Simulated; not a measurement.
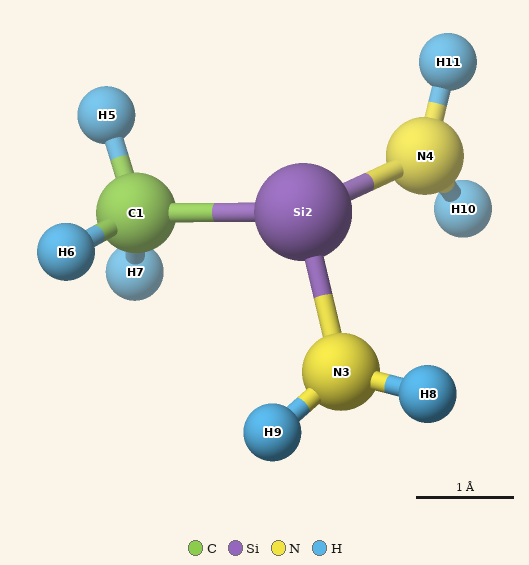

**Figure 1.** The structure as given in the input (ball-and-stick view, seen at a tilt; atoms are numbered from 1 in the order of the input). Bond lengths as drawn: C–H 1.09 to 1.10 Å, C–Si 1.88 Å, H–N 1.00 to 1.01 Å and N–Si 1.72 to 1.73 Å.

# Two runs on CH₇N₂Si

System: CH₇N₂Si, multiplicity 2, SMILES C[Si](N)N.
Method of the first run: UKS revPBE-D4/def2-TZVPP.

The geometry comes from this level: PBE0-D4/def2-TZVP. Text and figures count atoms from 1; the logs count them from 0 in places.

## Input file, the first run
```yaml
crystal:
  periodic: [false, false, false]
  atoms:
    - {symbol: C, position_ang: [-0.710364, 1.378760, -0.267493]}
    - {symbol: Si, position_ang: [0.622290, 0.117127, 0.146768]}
    - {symbol: N, position_ang: [-0.026103, -0.840097, 1.428039]}
    - {symbol: N, position_ang: [1.024883, -1.009367, -1.082584]}
    - {symbol: H, position_ang: [-0.401198, 2.000570, -1.109847]}
    - {symbol: H, position_ang: [-0.908739, 2.038722, 0.581045]}
    - {symbol: H, position_ang: [-1.639957, 0.866570, -0.537710]}
    - {symbol: H, position_ang: [0.528092, -1.591426, 1.808374]}
    - {symbol: H, position_ang: [-0.576326, -0.399603, 2.148456]}
    - {symbol: H, position_ang: [0.441288, -1.800986, -1.304630]}
    - {symbol: H, position_ang: [1.711435, -0.817070, -1.789818]}
basis:
  gaussian: {orbitals: def2-TZVPP}
magnetization: {spin_polarized: true, initial_magnetization: 1}
hamiltonian: {xc: {name: revPBE}, dispersion: d4}
output: {orbitals: {seedname: orbitals}}
```

Hardware: 4 CPU threads, shared host.

## Output (the first run)
```
Functional definition: revPBE
  parameter kappa = 1.245
  parameter beta = 0.06672455060314922
  exchange = pbe_x(kappa = kappa, mu = beta*pi^2/3)
  correlation = pbe_c(beta = beta)
1191 factors; their error is unknown
mean field evaluation 1: about -11984.9440 eV, gradient 7.8e1 eV
mean field evaluation 2: about -11919.4903 eV, gradient 1.3e2 eV
mean field evaluation 4: about -12007.5549 eV, gradient 1.5e1 eV
mean field evaluation 8: about -12008.6006 eV, gradient 8.0e-2 eV
mean field evaluation 16: about -12008.5740 eV, gradient 1.3e-4 eV
mean field -12008.57396733 eV, -441.3069535954 hartree, gradient 2.0e-5 eV, S^2 0.752024; 0 other end points of the search recorded, 0 dependent functions left out
reference -12008.57402009 eV, -441.3069555347 hartree; 21, 20 occupied and 212, 213 virtual orbitals, 1191 factors
Total energy: -12009.24206614 eV, -441.3315057739 hartree
```

For the second run the input was changed thus:
```diff
-hamiltonian: {xc: {name: revPBE}, dispersion: d4}
+hamiltonian: {xc: lda}
```

What does this change do to the results?

The total energies belong to different models, so their difference says nothing on which is more stable or more accurate. The LUMO goes from −1.87 to −2.41 eV.

## Output (the second run)
```
Functional definition: SPW92
  exchange = slater_x
  correlation = pw_c
1191 factors; their error is unknown
mean field evaluation 1: about -11918.6345 eV, gradient 8.2e1 eV
mean field evaluation 2: about -11847.4002 eV, gradient 1.3e2 eV
mean field evaluation 4: about -11943.3334 eV, gradient 1.7e1 eV
mean field evaluation 8: about -11944.6286 eV, gradient 7.5e-2 eV
mean field evaluation 16: about -11944.6031 eV, gradient 1.0e-4 eV
mean field -11944.60305312 eV, -438.9560658593 hartree, gradient 3.4e-5 eV, S^2 0.751048; 0 other end points of the search recorded, 0 dependent functions left out
reference -11944.60309151 eV, -438.9560672701 hartree; 21, 20 occupied and 212, 213 virtual orbitals, 1191 factors
Total energy: -11944.60309151 eV, -438.9560672701 hartree
```

## The two runs side by side

| quantity | the first run | the second run |
| --- | --- | --- |
| outcome | converged | converged |
| total energy (hartree) | −441.331506 | −438.956067 |
| HOMO (eV) | −3.59 | −3.57 |
| LUMO (eV) | −1.87 | −2.41 |
| ⟨S²⟩ | 0.752 | 0.751 |
| basis functions | 233 | 233 |
| wall time (shared host) | 3.5 s | 2.1 s |
